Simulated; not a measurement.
Molecular dynamics of SnNH₆ (part 1 of 3)

SnNH₆, multiplicity 2, computed with UKS r2SCANh/def2-SVP.

It belongs to a series of runs on one base structure; here: dynamics from the highest image of the converged band. Figures and captions count atoms from 1; the log counts them from 0 in places.

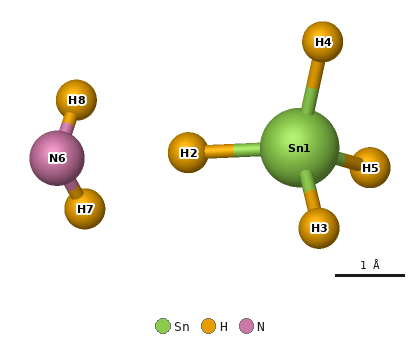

*The structure as given in the input (ball-and-stick view, seen at a tilt; atoms are numbered from 1 in the order of the input). Sticks mark near contacts.*

**The input**
```yaml
crystal:
  periodic: [false, false, false]
  atoms:
    - { symbol: Sn, position_ang: [0.056747, 0.063008, -0.07661] }
    - { symbol: H, position_ang: [0.401784, 0.259691, 1.586142] }
    - { symbol: H, position_ang: [1.47588, -0.381623, -0.912719] }
    - { symbol: H, position_ang: [-0.549296, 1.524522, -0.716983] }
    - { symbol: H, position_ang: [-1.118905, -1.161455, -0.274696] }
    - { symbol: "N", position_ang: [0.283859, 0.125081, 3.928118] }
    - { symbol: H, position_ang: [0.14156, -0.896837, 3.895731] }
    - { symbol: H, position_ang: [-0.689829, 0.467612, 3.932816] }
magnetization:
  spin_polarized: true
  initial_magnetization: 1
basis:
  gaussian: { orbitals: def2-SVP }
hamiltonian:
  xc: r2scanh
md:
  timestep: 0.5
  n_steps: 153
  ensemble: nve
  temperature: 300.0
  initial_velocities: maxwell_boltzmann
  seed: 7197
```

Hardware: 2 threads of Arm Neoverse V1, 24 GiB of memory available, shared host.

Launch command:
```bash
dft run input.yaml --threads 2 --pin off --max-ram 3072MiB --backend cpu --events-out ev --progress --plain --runs-dir out
```

**What the program printed**
```
Engine: dft, aarch64-unknown-linux-gnu
Functional definition: r2SCANh
  parameter a = 0.1
  parameter k0 = 0.174
  parameter k1 = 0.065
  parameter a1 = 4.9479
  exchange = (1 - a)*r2scan_x(k0 = k0, k1 = k1, a1 = a1) + a*exact_x
  correlation = r2scan_c
855 factors; integrals over basis functions are off by at most 5.1e-4 eV
mean field evaluation 1: about -7410.7995 eV, gradient 3.0e1 eV
mean field evaluation 2: about -7402.2547 eV, gradient 4.8e1 eV
mean field evaluation 4: about -7415.5496 eV, gradient 6.7e-1 eV
mean field evaluation 8: about -7415.5602 eV, gradient 2.5e-2 eV
mean field evaluation 16: about -7415.5602 eV, gradient 6.6e-5 eV
mean field -7415.56022951 eV, -272.5168119874 hartree, gradient 7.0e-5 eV, S^2 0.754429; 0 other end points of the search recorded, 0 dependent functions left out
the calculation of the forces begins
reference -7415.56024244 eV, -272.5168124625 hartree; 18, 17 occupied and 52, 53 virtual orbitals, 855 factors
md step     0: t =     0.00 fs  T =   300.0 K  F+E_penalty+E_count = -7415.56022951 eV  E_kin = 0.232668 eV  conserved = -7415.32756152 eV  (30 SCF iters)
these checks for a lower state are left out or cut short: starts, cluster_reference, orbital_swaps, neighbouring_geometries, increment
855 factors; integrals over basis functions are off by at most 5.1e-4 eV
mean field -7415.54924004 eV, -272.5164081315 hartree, gradient 1.3e-5 eV, S^2 0.754468; 0 other end points of the search recorded, 0 dependent functions left out
the calculation of the forces begins
reference -7415.54925297 eV, -272.5164086068 hartree; 18, 17 occupied and 52, 53 virtual orbitals, 855 factors
md step     1: t =     0.50 fs  T =   286.3 K  F+E_penalty+E_count = -7415.54924004 eV  E_kin = 0.222019 eV  conserved = -7415.32722128 eV  (34 SCF iters)
[... from here on the SCF iterations and repeated set-up lines of each step are left out, up to the last step ...]
md step     2: t =     1.00 fs  T =   250.1 K  F+E_penalty+E_count = -7415.52052955 eV  E_kin = 0.193978 eV  conserved = -7415.32655174 eV  (34 SCF iters)
md step     3: t =     1.50 fs  T =   204.4 K  F+E_penalty+E_count = -7415.48430440 eV  E_kin = 0.158495 eV  conserved = -7415.32580932 eV  (34 SCF iters)
md step     4: t =     2.00 fs  T =   163.5 K  F+E_penalty+E_count = -7415.45204817 eV  E_kin = 0.126795 eV  conserved = -7415.32525281 eV  (35 SCF iters)
md step     5: t =     2.50 fs  T =   138.4 K  F+E_penalty+E_count = -7415.43243246 eV  E_kin = 0.107376 eV  conserved = -7415.32505675 eV  (28 SCF iters)
md step     6: t =     3.00 fs  T =   133.2 K  F+E_penalty+E_count = -7415.42856106 eV  E_kin = 0.103318 eV  conserved = -7415.32524300 eV  (28 SCF iters)
md step     7: t =     3.50 fs  T =   144.3 K  F+E_penalty+E_count = -7415.43757009 eV  E_kin = 0.111879 eV  conserved = -7415.32569106 eV  (27 SCF iters)
md step     8: t =     4.00 fs  T =   162.8 K  F+E_penalty+E_count = -7415.45244440 eV  E_kin = 0.126224 eV  conserved = -7415.32621994 eV  (34 SCF iters)
md step     9: t =     4.50 fs  T =   178.2 K  F+E_penalty+E_count = -7415.46486464 eV  E_kin = 0.138201 eV  conserved = -7415.32666351 eV  (33 SCF iters)
md step    10: t =     5.00 fs  T =   181.9 K  F+E_penalty+E_count = -7415.46793639 eV  E_kin = 0.141049 eV  conserved = -7415.32688746 eV  (32 SCF iters)
md step    11: t =     5.50 fs  T =   169.7 K  F+E_penalty+E_count = -7415.45841670 eV  E_kin = 0.131632 eV  conserved = -7415.32678457 eV  (33 SCF iters)
md step    12: t =     6.00 fs  T =   144.5 K  F+E_penalty+E_count = -7415.43836233 eV  E_kin = 0.112045 eV  conserved = -7415.32631734 eV  (34 SCF iters)
md step    13: t =     6.50 fs  T =   115.9 K  F+E_penalty+E_count = -7415.41548758 eV  E_kin = 0.089869 eV  conserved = -7415.32561818 eV  (34 SCF iters)
md step    14: t =     7.00 fs  T =    97.7 K  F+E_penalty+E_count = -7415.40084067 eV  E_kin = 0.075808 eV  conserved = -7415.32503273 eV  (35 SCF iters)
md step    15: t =     7.50 fs  T =   101.2 K  F+E_penalty+E_count = -7415.40343528 eV  E_kin = 0.078486 eV  conserved = -7415.32494953 eV  (35 SCF iters)
md step    16: t =     8.00 fs  T =   127.6 K  F+E_penalty+E_count = -7415.42448626 eV  E_kin = 0.098996 eV  conserved = -7415.32548995 eV  (34 SCF iters)
md step    17: t =     8.50 fs  T =   166.7 K  F+E_penalty+E_count = -7415.45568109 eV  E_kin = 0.129301 eV  conserved = -7415.32637969 eV  (35 SCF iters)
md step    18: t =     9.00 fs  T =   201.3 K  F+E_penalty+E_count = -7415.48327047 eV  E_kin = 0.156111 eV  conserved = -7415.32715898 eV  (32 SCF iters)
md step    19: t =     9.50 fs  T =   216.0 K  F+E_penalty+E_count = -7415.49501130 eV  E_kin = 0.167521 eV  conserved = -7415.32749008 eV  (33 SCF iters)
md step    20: t =    10.00 fs  T =   204.0 K  F+E_penalty+E_count = -7415.48547205 eV  E_kin = 0.158184 eV  conserved = -7415.32728760 eV  (34 SCF iters)
md step    21: t =    10.50 fs  T =   168.8 K  F+E_penalty+E_count = -7415.45756138 eV  E_kin = 0.130888 eV  conserved = -7415.32667347 eV  (34 SCF iters)
md step    22: t =    11.00 fs  T =   122.3 K  F+E_penalty+E_count = -7415.42072843 eV  E_kin = 0.094836 eV  conserved = -7415.32589270 eV  (33 SCF iters)
md step    23: t =    11.50 fs  T =    79.8 K  F+E_penalty+E_count = -7415.38712026 eV  E_kin = 0.061889 eV  conserved = -7415.32523087 eV  (35 SCF iters)
md step    24: t =    12.00 fs  T =    54.4 K  F+E_penalty+E_count = -7415.36708673 eV  E_kin = 0.042174 eV  conserved = -7415.32491320 eV  (35 SCF iters)
md step    25: t =    12.50 fs  T =    52.4 K  F+E_penalty+E_count = -7415.36565189 eV  E_kin = 0.040640 eV  conserved = -7415.32501151 eV  (29 SCF iters)
md step    26: t =    13.00 fs  T =    72.1 K  F+E_penalty+E_count = -7415.38134681 eV  E_kin = 0.055914 eV  conserved = -7415.32543302 eV  (28 SCF iters)
md step    27: t =    13.50 fs  T =   105.2 K  F+E_penalty+E_count = -7415.40758247 eV  E_kin = 0.081583 eV  conserved = -7415.32599991 eV  (35 SCF iters)
md step    28: t =    14.00 fs  T =   140.4 K  F+E_penalty+E_count = -7415.43542381 eV  E_kin = 0.108886 eV  conserved = -7415.32653737 eV  (34 SCF iters)
md step    29: t =    14.50 fs  T =   167.0 K  F+E_penalty+E_count = -7415.45644550 eV  E_kin = 0.129545 eV  conserved = -7415.32690051 eV  (35 SCF iters)
md step    30: t =    15.00 fs  T =   178.2 K  F+E_penalty+E_count = -7415.46515411 eV  E_kin = 0.138191 eV  conserved = -7415.32696301 eV  (34 SCF iters)
md step    31: t =    15.50 fs  T =   173.2 K  F+E_penalty+E_count = -7415.46097846 eV  E_kin = 0.134332 eV  conserved = -7415.32664629 eV  (35 SCF iters)
md step    32: t =    16.00 fs  T =   158.9 K  F+E_penalty+E_count = -7415.44928827 eV  E_kin = 0.123267 eV  conserved = -7415.32602136 eV  (33 SCF iters)
md step    33: t =    16.50 fs  T =   147.8 K  F+E_penalty+E_count = -7415.43999522 eV  E_kin = 0.114608 eV  conserved = -7415.32538763 eV  (36 SCF iters)
md step    34: t =    17.00 fs  T =   151.7 K  F+E_penalty+E_count = -7415.44282782 eV  E_kin = 0.117673 eV  conserved = -7415.32515467 eV  (36 SCF iters)
md step    35: t =    17.50 fs  T =   175.0 K  F+E_penalty+E_count = -7415.46121897 eV  E_kin = 0.135688 eV  conserved = -7415.32553079 eV  (36 SCF iters)
md step    36: t =    18.00 fs  T =   210.1 K  F+E_penalty+E_count = -7415.48930342 eV  E_kin = 0.162984 eV  conserved = -7415.32631975 eV  (36 SCF iters)
md step    37: t =    18.50 fs  T =   242.1 K  F+E_penalty+E_count = -7415.51485876 eV  E_kin = 0.187789 eV  conserved = -7415.32706981 eV  (31 SCF iters)
md step    38: t =    19.00 fs  T =   256.2 K  F+E_penalty+E_count = -7415.52608688 eV  E_kin = 0.198686 eV  conserved = -7415.32740067 eV  (34 SCF iters)
md step    39: t =    19.50 fs  T =   245.4 K  F+E_penalty+E_count = -7415.51751225 eV  E_kin = 0.190322 eV  conserved = -7415.32719000 eV  (34 SCF iters)
md step    40: t =    20.00 fs  T =   213.4 K  F+E_penalty+E_count = -7415.49206244 eV  E_kin = 0.165504 eV  conserved = -7415.32655845 eV  (33 SCF iters)
md step    41: t =    20.50 fs  T =   172.2 K  F+E_penalty+E_count = -7415.45931851 eV  E_kin = 0.133542 eV  conserved = -7415.32577655 eV  (34 SCF iters)
md step    42: t =    21.00 fs  T =   136.9 K  F+E_penalty+E_count = -7415.43131857 eV  E_kin = 0.106163 eV  conserved = -7415.32515596 eV  (28 SCF iters)
md step    43: t =    21.50 fs  T =   119.6 K  F+E_penalty+E_count = -7415.41769356 eV  E_kin = 0.092772 eV  conserved = -7415.32492201 eV  (26 SCF iters)
md step    44: t =    22.00 fs  T =   125.1 K  F+E_penalty+E_count = -7415.42214213 eV  E_kin = 0.097028 eV  conserved = -7415.32511430 eV  (26 SCF iters)
md step    45: t =    22.50 fs  T =   149.7 K  F+E_penalty+E_count = -7415.44173458 eV  E_kin = 0.116139 eV  conserved = -7415.32559527 eV  (27 SCF iters)
md step    46: t =    23.00 fs  T =   184.1 K  F+E_penalty+E_count = -7415.46893184 eV  E_kin = 0.142770 eV  conserved = -7415.32616227 eV  (35 SCF iters)
md step    47: t =    23.50 fs  T =   216.7 K  F+E_penalty+E_count = -7415.49472982 eV  E_kin = 0.168080 eV  conserved = -7415.32664962 eV  (35 SCF iters)
md step    48: t =    24.00 fs  T =   237.8 K  F+E_penalty+E_count = -7415.51137760 eV  E_kin = 0.184427 eV  conserved = -7415.32695019 eV  (34 SCF iters)
md step    49: t =    24.50 fs  T =   241.4 K  F+E_penalty+E_count = -7415.51423742 eV  E_kin = 0.187254 eV  conserved = -7415.32698351 eV  (33 SCF iters)
md step    50: t =    25.00 fs  T =   227.5 K  F+E_penalty+E_count = -7415.50310763 eV  E_kin = 0.176412 eV  conserved = -7415.32669577 eV  (33 SCF iters)
md step    51: t =    25.50 fs  T =   202.2 K  F+E_penalty+E_count = -7415.48291651 eV  E_kin = 0.156784 eV  conserved = -7415.32613271 eV  (34 SCF iters)
md step    52: t =    26.00 fs  T =   176.9 K  F+E_penalty+E_count = -7415.46273999 eV  E_kin = 0.137217 eV  conserved = -7415.32552250 eV  (34 SCF iters)
md step    53: t =    26.50 fs  T =   163.6 K  F+E_penalty+E_count = -7415.45211926 eV  E_kin = 0.126901 eV  conserved = -7415.32521870 eV  (33 SCF iters)
md step    54: t =    27.00 fs  T =   168.0 K  F+E_penalty+E_count = -7415.45572370 eV  E_kin = 0.130268 eV  conserved = -7415.32545612 eV  (34 SCF iters)
md step    55: t =    27.50 fs  T =   185.4 K  F+E_penalty+E_count = -7415.46993309 eV  E_kin = 0.143802 eV  conserved = -7415.32613147 eV  (33 SCF iters)
md step    56: t =    28.00 fs  T =   203.2 K  F+E_penalty+E_count = -7415.48442261 eV  E_kin = 0.157562 eV  conserved = -7415.32686081 eV  (33 SCF iters)
md step    57: t =    28.50 fs  T =   207.2 K  F+E_penalty+E_count = -7415.48792215 eV  E_kin = 0.160669 eV  conserved = -7415.32725331 eV  (31 SCF iters)
md step    58: t =    29.00 fs  T =   189.6 K  F+E_penalty+E_count = -7415.47420782 eV  E_kin = 0.147080 eV  conserved = -7415.32712805 eV  (32 SCF iters)
md step    59: t =    29.50 fs  T =   152.8 K  F+E_penalty+E_count = -7415.44502517 eV  E_kin = 0.118474 eV  conserved = -7415.32655075 eV  (32 SCF iters)
md step    60: t =    30.00 fs  T =   107.6 K  F+E_penalty+E_count = -7415.40918008 eV  E_kin = 0.083412 eV  conserved = -7415.32576816 eV  (32 SCF iters)
md step    61: t =    30.50 fs  T =    69.1 K  F+E_penalty+E_count = -7415.37872868 eV  E_kin = 0.053624 eV  conserved = -7415.32510485 eV  (28 SCF iters)
md step    62: t =    31.00 fs  T =    50.4 K  F+E_penalty+E_count = -7415.36393752 eV  E_kin = 0.039112 eV  conserved = -7415.32482544 eV  (27 SCF iters)
md step    63: t =    31.50 fs  T =    57.0 K  F+E_penalty+E_count = -7415.36918133 eV  E_kin = 0.044173 eV  conserved = -7415.32500831 eV  (28 SCF iters)
md step    64: t =    32.00 fs  T =    85.3 K  F+E_penalty+E_count = -7415.39166861 eV  E_kin = 0.066141 eV  conserved = -7415.32552746 eV  (34 SCF iters)
md step    65: t =    32.50 fs  T =   125.2 K  F+E_penalty+E_count = -7415.42327765 eV  E_kin = 0.097118 eV  conserved = -7415.32615977 eV  (33 SCF iters)
md step    66: t =    33.00 fs  T =   164.1 K  F+E_penalty+E_count = -7415.45397157 eV  E_kin = 0.127260 eV  conserved = -7415.32671157 eV  (33 SCF iters)
md step    67: t =    33.50 fs  T =   190.7 K  F+E_penalty+E_count = -7415.47492307 eV  E_kin = 0.147861 eV  conserved = -7415.32706177 eV  (33 SCF iters)
md step    68: t =    34.00 fs  T =   197.9 K  F+E_penalty+E_count = -7415.48060117 eV  E_kin = 0.153469 eV  conserved = -7415.32713171 eV  (33 SCF iters)
md step    69: t =    34.50 fs  T =   184.7 K  F+E_penalty+E_count = -7415.47011470 eV  E_kin = 0.143249 eV  conserved = -7415.32686559 eV  (33 SCF iters)
md step    70: t =    35.00 fs  T =   156.9 K  F+E_penalty+E_count = -7415.44798905 eV  E_kin = 0.121705 eV  conserved = -7415.32628387 eV  (34 SCF iters)
md step    71: t =    35.50 fs  T =   126.4 K  F+E_penalty+E_count = -7415.42358622 eV  E_kin = 0.098011 eV  conserved = -7415.32557547 eV  (33 SCF iters)
md step    72: t =    36.00 fs  T =   106.9 K  F+E_penalty+E_count = -7415.40796723 eV  E_kin = 0.082876 eV  conserved = -7415.32509108 eV  (34 SCF iters)
md step    73: t =    36.50 fs  T =   107.5 K  F+E_penalty+E_count = -7415.40852749 eV  E_kin = 0.083389 eV  conserved = -7415.32513830 eV  (36 SCF iters)
md step    74: t =    37.00 fs  T =   127.3 K  F+E_penalty+E_count = -7415.42447910 eV  E_kin = 0.098758 eV  conserved = -7415.32572069 eV  (36 SCF iters)
md step    75: t =    37.50 fs  T =   155.2 K  F+E_penalty+E_count = -7415.44687692 eV  E_kin = 0.120373 eV  conserved = -7415.32650431 eV  (35 SCF iters)
md step    76: t =    38.00 fs  T =   176.1 K  F+E_penalty+E_count = -7415.46363451 eV  E_kin = 0.136578 eV  conserved = -7415.32705655 eV  (33 SCF iters)
md step    77: t =    38.50 fs  T =   179.2 K  F+E_penalty+E_count = -7415.46610762 eV  E_kin = 0.138999 eV  conserved = -7415.32710814 eV  (35 SCF iters)
md step    78: t =    39.00 fs  T =   163.3 K  F+E_penalty+E_count = -7415.45332328 eV  E_kin = 0.126669 eV  conserved = -7415.32665403 eV  (34 SCF iters)
md step    79: t =    39.50 fs  T =   137.0 K  F+E_penalty+E_count = -7415.43215554 eV  E_kin = 0.106237 eV  conserved = -7415.32591828 eV  (35 SCF iters)
md step    80: t =    40.00 fs  T =   114.3 K  F+E_penalty+E_count = -7415.41387556 eV  E_kin = 0.088626 eV  conserved = -7415.32524992 eV  (28 SCF iters)
md step    81: t =    40.50 fs  T =   108.1 K  F+E_penalty+E_count = -7415.40876587 eV  E_kin = 0.083810 eV  conserved = -7415.32495621 eV  (28 SCF iters)
md step    82: t =    41.00 fs  T =   124.1 K  F+E_penalty+E_count = -7415.42139856 eV  E_kin = 0.096261 eV  conserved = -7415.32513787 eV  (29 SCF iters)
md step    83: t =    41.50 fs  T =   159.1 K  F+E_penalty+E_count = -7415.44901876 eV  E_kin = 0.123360 eV  conserved = -7415.32565847 eV  (36 SCF iters)
md step    84: t =    42.00 fs  T =   202.7 K  F+E_penalty+E_count = -7415.48350813 eV  E_kin = 0.157235 eV  conserved = -7415.32627350 eV  (36 SCF iters)
md step    85: t =    42.50 fs  T =   242.8 K  F+E_penalty+E_count = -7415.51509965 eV  E_kin = 0.188315 eV  conserved = -7415.32678429 eV  (35 SCF iters)
md step    86: t =    43.00 fs  T =   268.8 K  F+E_penalty+E_count = -7415.53557711 eV  E_kin = 0.208489 eV  conserved = -7415.32708783 eV  (34 SCF iters)
md step    87: t =    43.50 fs  T =   274.6 K  F+E_penalty+E_count = -7415.54010016 eV  E_kin = 0.212966 eV  conserved = -7415.32713376 eV  (34 SCF iters)
md step    88: t =    44.00 fs  T =   259.5 K  F+E_penalty+E_count = -7415.52812779 eV  E_kin = 0.201241 eV  conserved = -7415.32688704 eV  (36 SCF iters)
md step    89: t =    44.50 fs  T =   228.9 K  F+E_penalty+E_count = -7415.50389691 eV  E_kin = 0.177534 eV  conserved = -7415.32636311 eV  (36 SCF iters)
md step    90: t =    45.00 fs  T =   193.7 K  F+E_penalty+E_count = -7415.47594335 eV  E_kin = 0.150233 eV  conserved = -7415.32571004 eV  (36 SCF iters)
md step    91: t =    45.50 fs  T =   166.8 K  F+E_penalty+E_count = -7415.45458704 eV  E_kin = 0.129366 eV  conserved = -7415.32522105 eV  (35 SCF iters)
```

Run time: the r2SCANh/def2-SVP dynamics run behind this (8 atoms in its input) took 9.4 min of wall time on 2 threads of Arm Neoverse V1. The machine was shared with other jobs. The program was a development build.
